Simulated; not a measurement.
## HfO2: band-structure calculation

HfO2 (Fm-3m, 3 atoms in the cell), computed with DFT, r2SCAN, plane waves, PAW, no spin polarisation.

The structure was built on a prototype by a generator. The geometry comes from this level: r2SCAN (a point of a series of strains).

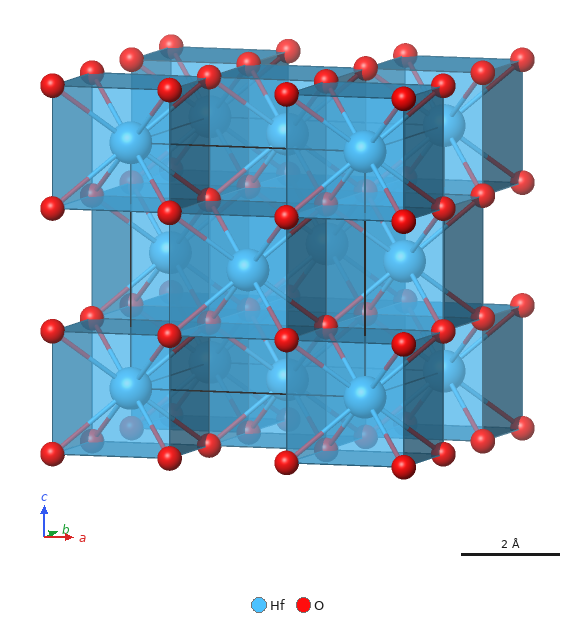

The structure as given in the input (polyhedral view of the cell 4 times as large as that of the calculation, set on its symmetry axes, seen slightly off an axis; polyhedra are completed across the faces of the cell).

## The input
```yaml
crystal:
  lattice:
    - [0.0, 2.5291823193, 2.5291823193]
    - [2.5291823193, 0.0, 2.5291823193]
    - [2.5291823193, 2.5291823193, 0.0]
  atoms:
    - { symbol: Hf, position: [0.0, 0.0, 0.0] }
    - { symbol: O, position: [0.25, 0.25, 0.25] }
    - { symbol: O, position: [0.75, 0.75, 0.75] }
kpoints:
  mp_grid: { grid: [8, 8, 8] }
  band_path:
    path:
      - [0.0, 0.0, 0.0]
      - [0.5, 0.0, 0.5]
      - [0.625, 0.25, 0.625]
      - [0.375, 0.375, 0.75]
      - [0.5, 0.5, 0.5]
      - [0.5, 0.25, 0.75]
      - [0.0, 0.5, 0.5]
    npoints: 1
hamiltonian:
  xc: r2scan
scf:
  occupations: { method: fixed }
  n_extra_bands: 4
output:
  forces: true
  stress: true
  eigenvalues: true
  write_density: true
  write_potential: true
  elf: true
  volumetric_format: npy
```

Hardware: 2 threads of AMD EPYC (Zen 3), 144 GiB of memory available, shared host.

Launched with:
```bash
dft run input.yaml --threads 2 --pin off --max-ram 20275MiB --backend cpu --events-out ev --progress --plain --runs-dir out
```

## Log
```
scf.n_extra_bands = 4 over 19 filled bands (N_el = 38.0): the run solves 23 bands
Engine: dft, x86_64-unknown-linux-gnu
Pseudopotentials: kind: paw
Pseudopotential: Hf, paw, valence charge 26, recommended cutoff 500 eV (meta_gga), Hf.paw
Pseudopotential: O, paw, valence charge 6, recommended cutoff 500 eV (meta_gga), O.paw
Functional definition: r2SCAN
  parameter k0 = 0.174
  parameter k1 = 0.065
  parameter a1 = 4.9479
  exchange = r2scan_x(k0 = k0, k1 = k1, a1 = a1)
  correlation = r2scan_c
Crystal: 3 atoms, lattice volume = 32.357 Å³
Basis set: ecut = 500 eV, 869 PW (Γ), exchange–correlation on 108×108×108 points (64 copies of the dense FFT grid, shifted against one another)
Bands: 23, of which v1, the nominal top of the filled ones, is band 19 counted from 1 (18 counted from 0)
Symmetry: 48 space group operations
Space group: Fm-3m (ITA 225), of the structure as read, at distance tolerance 3.2e-5 Å
k-points: 29 of 512
Non-local potential: Hf, projectors of the file, l = 0: 3, l = 1: 2, l = 2: 2, l = 3: 3
Non-local potential: O, projectors of the file, l = 0: 2, l = 1: 2, l = 2: 1
PAW form: soft (Blöchl's): semilocal exchange-correlation on the pseudo side does not see the compensation charge
PAW frozen core: Hf, regenerated for the run's functional (the file was generated under x = pbe(κ = 0.804, μ = 0.2195149727645171), c = pbe(β = 0.06672455060314922))
PAW frozen core: O, regenerated for the run's functional (the file was generated under x = pbe(κ = 0.804, μ = 0.2195149727645171), c = pbe(β = 0.06672455060314922))
PAW one-centre angular grid: Hf, 974 points (default); XC on 160 Gauss nodes
PAW one-centre angular grid: O, 302 points (default); XC on 160 Gauss nodes
Initial density: superposition of atomic densities (neutral atoms: chi_scale 0, normalization atom), corrected by the library's trained network
Initial wavefunctions: pseudopotential atomic-orbital guess
Functional: x = r2scan, c = r2scan; τ floored in thin density (d = 2e-4 eV/Å³)
SCF iter   1: F=—  HF=-16876.128704 eV  |F-HF|=—  |Δ(HF+E_count)|=         —  Δρ=1.18e-2  dr2=4.10e-2  dr2_τ=2.27e-1  ethr=1.77e-3  ⟨swp⟩=4.0  Hψ=2211  notcnv=0  defer=50
preconditioner: auto → none  [insulator: Δε(μ)=4.468 eV  Ē_g=19.342 eV  n_scr=14 (ndim 8)  ℏωp=39.2 eV  f_vac=0.060  ε∞_Penn≈5.1]
SCF iter   2: F=—  HF=-16876.190257 eV  |F-HF|=—  |Δ(HF+E_count)|=   6.16e-2  Δρ=6.11e-3  dr2=3.62e-3  dr2_τ=2.48e-3  ethr=1.08e-4  ⟨swp⟩=2.0  Hψ=1508  notcnv=0  defer=58
SCF iter   3: F=—  HF=-16876.190379 eV  |F-HF|=—  |Δ(HF+E_count)|=   1.23e-4  Δρ=2.49e-3  dr2=9.03e-4  dr2_τ=1.35e-4  ethr=9.53e-6  ⟨swp⟩=2.0  Hψ=1157  notcnv=0  defer=58
SCF iter   4: F=—  HF=-16876.190678 eV  |F-HF|=—  |Δ(HF+E_count)|=   2.99e-4  Δρ=1.33e-3  dr2=3.64e-4  dr2_τ=6.38e-5  ethr=2.38e-6  ⟨swp⟩=2.0  Hψ=1240  notcnv=0  defer=58
SCF iter   5: F=—  HF=-16876.190558 eV  |F-HF|=—  |Δ(HF+E_count)|=   1.20e-4  Δρ=2.67e-4  dr2=1.98e-5  dr2_τ=1.56e-6  ethr=9.57e-7  ⟨swp⟩=2.0  Hψ=1074  notcnv=0  defer=37
SCF iter   6: F=—  HF=-16876.190557 eV  |F-HF|=—  |Δ(HF+E_count)|=   7.94e-7  Δρ=7.74e-5  dr2=1.78e-6  dr2_τ=1.68e-7  ethr=5.20e-8  ⟨swp⟩=2.0  Hψ=1102  notcnv=0
SCF iter   7: F=-16876.190557 eV  HF=-16876.190557 eV  |F-HF|=1.41e-8  |Δ(HF+E_count)|=   1.71e-7  Δρ=1.33e-5  dr2=3.75e-8  dr2_τ=3.50e-9  ethr=2.63e-10  ⟨swp⟩=8.4  Hψ=5106  notcnv=0
SCF 1 converged in 7 iterations: F = -16876.190557 eV  dr2 = 3.75e-8
  greatest PAW one-centre occupation: 0.999 electrons in one spin orbital (limit 2), on the Hf atom at site 0 (counted from 0), in its partial waves of l = 3
```

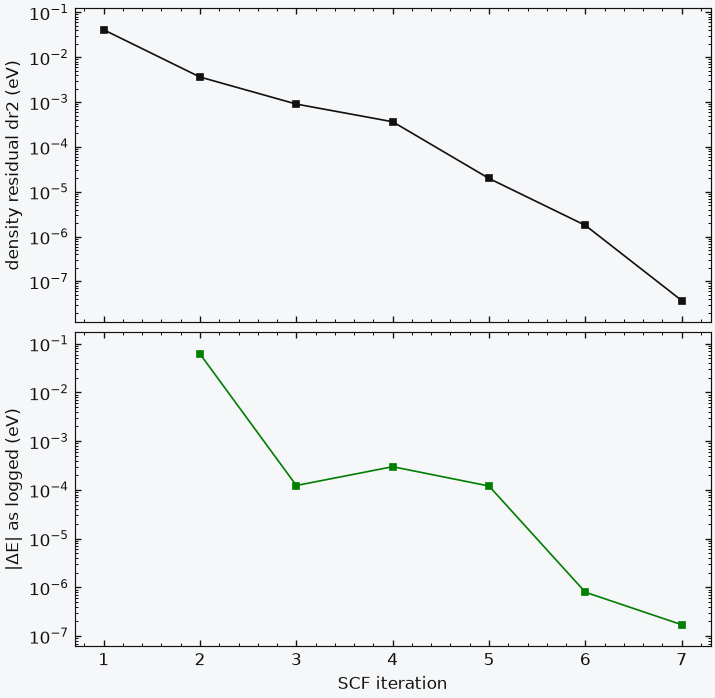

Convergence of the self-consistent field: density residual dr2 and size of the energy change against the SCF iteration. The residual falls at every step.

```
NSCF: frozen V_eff on 7 k-points
SCF converged after 7 iterations
Free energy (F): -16876.190557 eV
Harris-Foulkes:  -16876.190557 eV  (|F-HF|=1.41e-8)
Internal energy: -16876.190557 eV  (E = F + TS)
E sigma→0 (E₀):  -16876.190557 eV
Fermi energy:    15.835233 eV
--- Per-component energies (eV) ---
  E_band       = 30.845609
  E_kinetic    = 774.942014
  E_local      = -5718.031473  (includes V_loc(G=0)·N_el)
  E_nonlocal   = -1152.541476
  E_hartree    = 2626.690909
  E_xc         = -431.126701
  E_vxc        = -505.354694  (∫ρ·V_xc dr)
  E_paw        = -7271.105274  (= ΣΔE_a)
  E_vpaw       = 1350.908309  (= ΣTr[D̂ρ^β])
  E_aug_tail   = 0.002126  (compensation charges beyond the density's cutoff)
  E_vtau       = 27.533929  (kinetic-family band-sum trace: ∫τ·v_τ [+ j·A + Jᵃ·Aᵃ] dr)
  E_ewald      = -5705.278322
  E_core_change = 0.257640  (= ΣΔE_core)
  E_smearing   = -0.000000  (= −TS)
  E_closure    = 0.000000  (closes the sum)
  Σ components = -16876.190557   (vs F -16876.190557, Δ=0.00e0)
--- Forces (eV/Å), atoms counted from 1 ---
  atom   1  Hf    -0.00000000    -0.00000000     0.00000000
  atom   2  O      0.00000000    -0.00000000     0.00000000
  atom   3  O      0.00000000    -0.00000000     0.00000000
  max |Σ_I F_I| component: 1.73e-18 eV/Å
--- Stress (GPa, compression-positive) ---
        0.015822      -0.000000       0.000000
        0.000000       0.015822       0.000000
        0.000000      -0.000000       0.015822
  P = ⅓ Tr σ = 0.0158 GPa (0.158 kbar)
--- Band table (eV; the first three rows and the last of 29) ---
  k-point 0: bands = ["-46.7787", "-14.6237", "-14.6237", "-14.6237", "-3.9832", "-1.1219", "4.8529", "4.8529", "4.8529", "4.9235", "4.9235", "4.9235", "5.1119", "10.3072", "10.3072", "10.3072", "15.1871", "15.1871", "15.1871", "20.2557", "20.2557", "22.3050", "26.9490"]
  k-point 1: bands = ["-46.7765", "-14.6978", "-14.6314", "-14.6314", "-3.7722", "-1.2657", "4.8564", "4.8564", "4.8572", "4.9174", "4.9174", "4.9236", "5.0663", "10.4654", "10.4654", "10.7463", "14.7344", "14.9083", "14.9083", "20.5341", "20.5341", "22.9022", "26.2279"]
  k-point 2: bands = ["-46.7711", "-14.8694", "-14.6499", "-14.6499", "-3.2782", "-1.5584", "4.8631", "4.8631", "4.8706", "4.9059", "4.9059", "4.9240", "4.9856", "10.8541", "10.8541", "11.7552", "13.8196", "14.3834", "14.3834", "20.9558", "20.9558", "23.4397", "25.7813"]
  k-point 28: bands = ["-46.7584", "-14.9454", "-14.9454", "-14.7545", "-2.0416", "-2.0416", "4.8696", "4.8800", "4.8860", "4.8900", "4.8900", "4.9134", "4.9134", "10.4432", "10.6216", "13.1652", "13.1652", "14.3712", "15.6125", "21.1357", "21.5418", "23.5226", "23.5226"]
```

## File bands.tsv
```
# k_distance	band_0	band_1	band_2	band_3	band_4	band_5	band_6	band_7	band_8	band_9	band_10	band_11	band_12	band_13	band_14	band_15	band_16	band_17	band_18	band_19	band_20	band_21	band_22
# fermi_ev = 15.835233
# lock_threshold_ev = 1e-6
# [0, 0, 0] at k_distance = 0.000000
# [0.5, 0, 0.5] at k_distance = 1.242138
# [0.625, 0.25, 0.625] at k_distance = 1.681300
# [0.375, 0.375, 0.75] at k_distance = 2.441951
# [0.5, 0.5, 0.5] at k_distance = 3.202601
# [0.5, 0.25, 0.75] at k_distance = 4.080925
# [0, 0.5, 0.5] at k_distance = 5.469678
# levels_relative_to = fermi_ev
# free_energy_ev = -16876.190557
# largest_residual_norms_ev = 2.996e-3 9.143e-4 1.264e-3 2.740e-3 5.744e-4 1.181e-3 3.292e-4 6.099e-4 9.181e-4 8.772e-4 1.208e-3 1.657e-3 7.822e-4 7.501e-4 1.594e-3 2.104e-3 4.090e-3 1.175e-3 3.740e-3 1.102e-3 3.312e-3 1.668e-3 1.585e-3
0.000000	-62.613952	-30.458892	-30.458892	-30.458892	-19.818405	-16.957173	-10.982352	-10.982352	-10.982352	-10.911768	-10.911768	-10.911768	-10.723313	-5.528059	-5.528059	-5.528059	-0.648109	-0.648109	-0.648109	4.420466	4.420466	6.469773	11.113724
1.242138	-62.593595	-30.965045	-30.587641	-30.587641	-18.098370	-17.669521	-10.965144	-10.959702	-10.959702	-10.940404	-10.937886	-10.937886	-10.896593	-6.621460	-3.593353	-3.593353	-1.617245	-1.617245	0.000000	4.302979	6.046834	7.253830	8.757883
1.681300	-62.594024	-30.863285	-30.706158	-30.562921	-18.032449	-17.758869	-10.963773	-10.958398	-10.957153	-10.941605	-10.938166	-10.931337	-10.910341	-5.950362	-4.140084	-3.464109	-2.331402	-1.396519	-0.352025	4.813411	5.966030	7.534363	8.142033
2.441951	-62.594024	-30.863285	-30.706158	-30.562921	-18.032449	-17.758869	-10.963773	-10.958398	-10.957153	-10.941605	-10.938166	-10.931337	-10.910341	-5.950362	-4.140084	-3.464109	-2.331402	-1.396519	-0.352025	4.813411	5.966030	7.534363	8.142033
3.202601	-62.598663	-30.931410	-30.511216	-30.511216	-18.600516	-17.526477	-10.972310	-10.972310	-10.951499	-10.932553	-10.932553	-10.910743	-10.903550	-4.448572	-4.448572	-3.128144	-2.807260	-1.901695	-1.901695	5.124631	5.124631	7.584630	9.577392
4.080925	-62.593585	-30.780630	-30.780630	-30.589737	-17.876802	-17.876802	-10.965601	-10.955263	-10.949236	-10.945270	-10.945270	-10.921798	-10.921798	-5.392005	-5.213585	-2.670022	-2.670022	-1.464005	-0.222686	5.300489	5.706579	7.687402	7.687402
5.469678	-62.593595	-30.965045	-30.587641	-30.587641	-18.098370	-17.669521	-10.965144	-10.959702	-10.959702	-10.940404	-10.937886	-10.937886	-10.896593	-6.621460	-3.593353	-3.593353	-1.617245	-1.617245	0.000000	4.302979	6.046834	7.253830	8.757883
```

## File rho_z.tsv
```
# z_ang	rho[e/angstrom^3]
# format = dft-planar-average/11
# lattice	0.000000000	2.529182319	2.529182319
# lattice	2.529182319	0.000000000	2.529182319
# lattice	2.529182319	2.529182319	0.000000000
# sites	3
# site	72	0.000000000	0.000000000	0.000000000
# site	8	1.264591160	1.264591160	1.264591160
# site	8	3.793773479	3.793773479	3.793773479
0.000000	2.636860e0
0.132474	2.539084e0
0.264948	2.279692e0
0.397423	1.938051e0
0.529897	1.595437e0
0.662371	1.303618e0
0.794845	1.076666e0
0.927320	9.023279e-1
1.059794	7.584048e-1
1.192268	6.267457e-1
1.324742	5.034146e-1
1.457216	3.982986e-1
1.589691	3.249134e-1
1.722165	2.892131e-1
1.854639	2.892131e-1
1.987113	3.249134e-1
2.119588	3.982986e-1
2.252062	5.034146e-1
2.384536	6.267457e-1
2.517010	7.584048e-1
2.649484	9.023279e-1
2.781959	1.076666e0
2.914433	1.303618e0
3.046907	1.595437e0
3.179381	1.938051e0
3.311855	2.279692e0
3.444330	2.539084e0
```

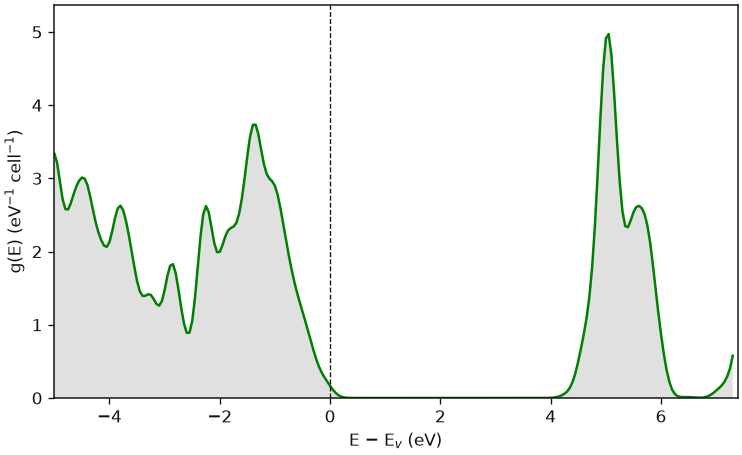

Density of states (the curve is built from the levels of the k mesh with Gaussians 0.3 eV wide, which also blur the band edges), with energies from the valence-band top. There is a gap of 4.30 eV on the k-point mesh. Small ripples come from the finite k-point mesh.

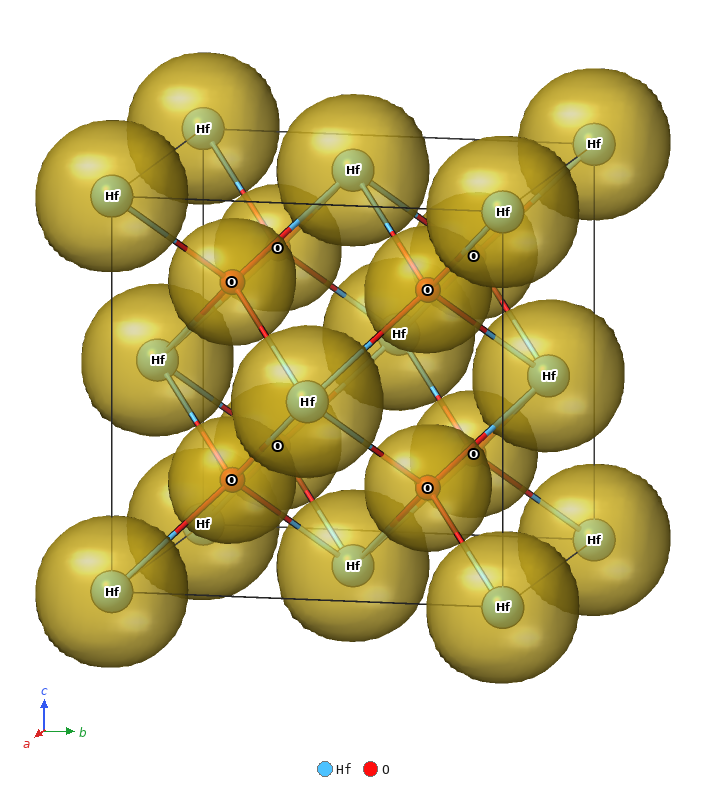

Isosurface of the valence charge density (pseudo) at 0.8 e/Å³ (yellow), seen slightly off an axis. Sticks mark near contacts. The outline is the cell set on symmetry axes. At this value the density breaks into separate islands; it holds about 85 % of the electrons treated as valence (semicore included). It is pinched off along the Hf–O (2.19 Å) contacts. On the grid the lowest density along these lines, outside the cores, is 0.55 e/Å³ (Hf–O, 2.19 Å). Core electrons are frozen (PAW), so the fields are smoothed inside the atomic spheres.

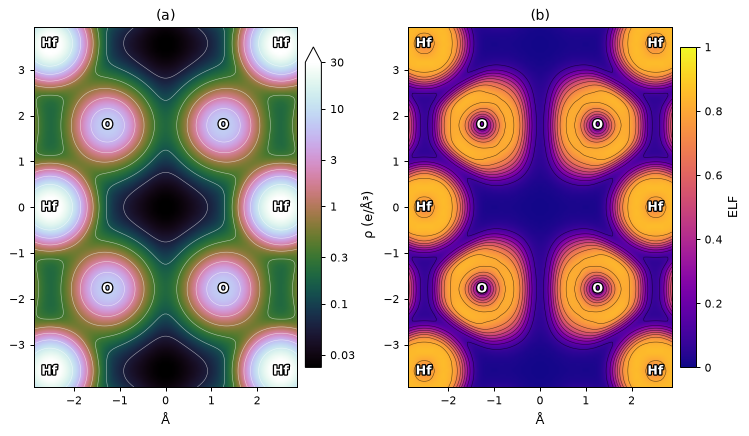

(a) valence electron density; (b) ELF on the (011) plane of the conventional cell. Hf–O (2.19 Å): ρ is about 0.57 e/Å³ halfway; the ELF peaks at about 0.85 in the valence shell of O, 0.6 Å from its nucleus, and drops to about 0.15 between the two atoms. Away from the nuclei the density in this plane falls to 0.02 e/Å³ at its lowest. The strong features right at Hf lie inside the PAW spheres (semicore, d or f shells) and say nothing about bonding.

## Key numbers

```tsv
quantity	value
outcome	converged
space group (tolerance 0.01 Å)	Fm-3m (225)
electrons treated	38
free energy	−16876.1906 eV
Fermi energy	15.835 eV
gap on the k-point mesh	4.30 eV
pressure	0.02 GPa
largest force (length of the vector)	under 0.001 eV/Å
wall time	1.7 s (CPU time 3 s)
peak memory	0.61 GiB
```

## Remarks

Spin–orbit coupling is left out, which matters for Hf.
